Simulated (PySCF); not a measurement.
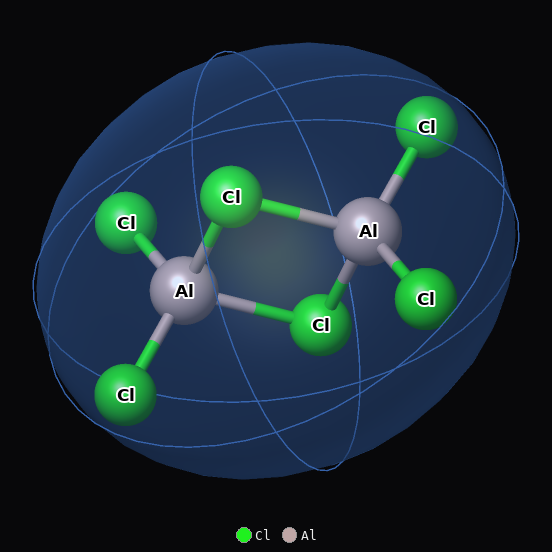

The ellipsoid shows the static dipole polarisability: its half-axes are proportional to the principal values. Computed geometry: PBE0-D3(BJ)/def2-TZVP optimisation. No frequency run is at hand to confirm it as a minimum. Computed with ωB97X-D/aug-cc-pVTZ (PySCF 2.14.0).

Give the principal values, the mean and the anisotropy.

Answer. Principal values 105.1, 124.2, 134.3 bohr³; mean 121.2 bohr³ (17.96 Å³); anisotropy 25.7 bohr³, so the longest axis is 1.28 times the shortest.

Timing: the TDDFT wB97X-D/aug-cc-pVTZ run behind this (8 atoms in its input) needed 13 min on 2 threads of AMD EPYC, with a peak memory of 3.2 GiB. The host was shared, so the time is rough.
